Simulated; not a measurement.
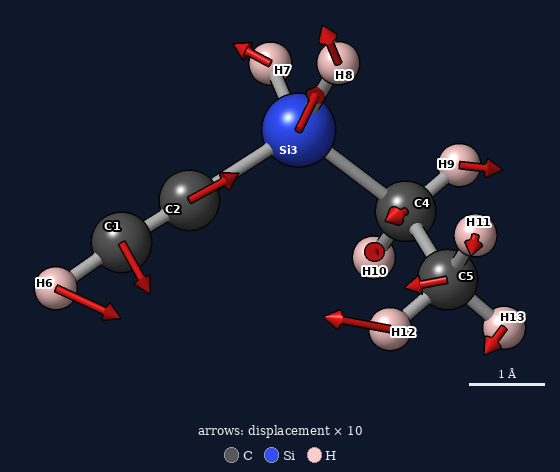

A relaxation of C4H8Si (coarse preliminary run). The starting structure is drawn; red arrows show the displacements, magnified 10 times. The two geometries are superimposed by the best rigid fit.

A ball-and-stick model, seen at a tilt.

The start comes from a force field.

Level of theory: RKS PBE-D4/def2-SVP. Settings: force threshold 0.03 eV/Å; at most 200 steps.

**Describe the change and its energy.**

After 4 accepted moves (5 points after the start) the energy has fallen by 0.826 eV. Largest force component: 12 eV/Å at the start, 0.015 eV/Å at the end. The line search rejected the trial step at point 3 of the run, counted from 0. The largest moves after the best rigid fit, 0.10 Å, are those of H6 and H12. Largest moves by element: H 0.10 Å, Si 0.09 Å, C 0.08 Å. Among the contacts that change: C1–C2 1.138 → 1.229 Å, C4–H9 1.028 → 1.113 Å, C1–H6 1.135 → 1.082 Å, Si3–H8 1.461 → 1.505 Å. Among the angles between lasting bonds that change: C4–Si3–H7 105.0° → 110.8°, H9–C4–H10 111.3° → 105.9°, C2–Si3–H8 112.8° → 108.2°.

The run behind this (13 atoms in its input) took 8 s on 4 threads of Arm Neoverse V2. Launch command: `dft run in.yaml --threads 4 --pin off --events-out ev --progress --plain --max-ram 10444MiB`. The host was shared with other jobs. The program was a development build.
